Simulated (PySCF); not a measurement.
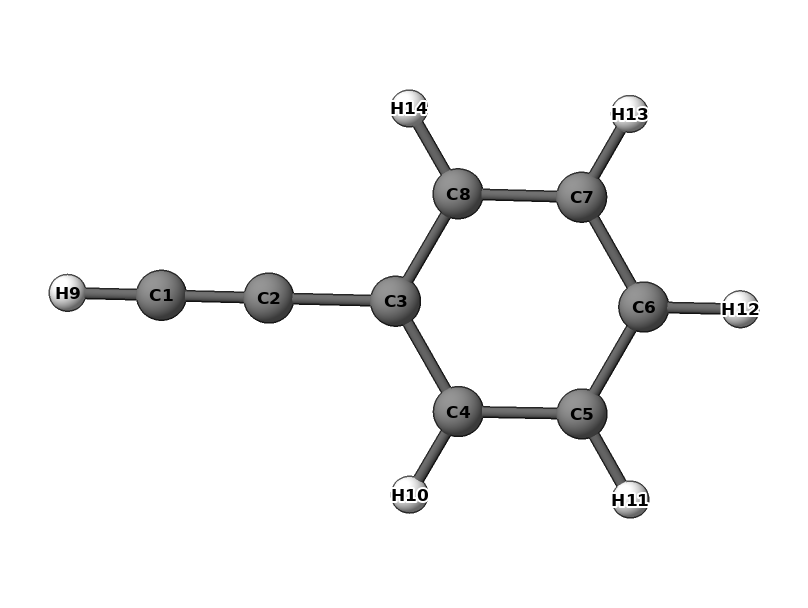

The questions are on isotropic NMR shieldings of the H atoms. The geometry was computed by an optimisation with GFN2-xTB. No frequency run is at hand to confirm it as a minimum. Level of theory: GIAO PBE0/pcSseg-1 NMR shielding, non-relativistic, gas phase (PySCF 2.14.0).

List the isotropic NMR shieldings of the H atoms.

```csv
atom,σ (ppm)
H9,28.91
H10,23.82
H11,24.09
H12,24.11
H13,24.09
H14,23.82
```

Run time: the PBE0/pcSseg-1 NMR shielding run behind this (14 atoms in its input) took 18 s of wall time on one thread (processor not recorded).
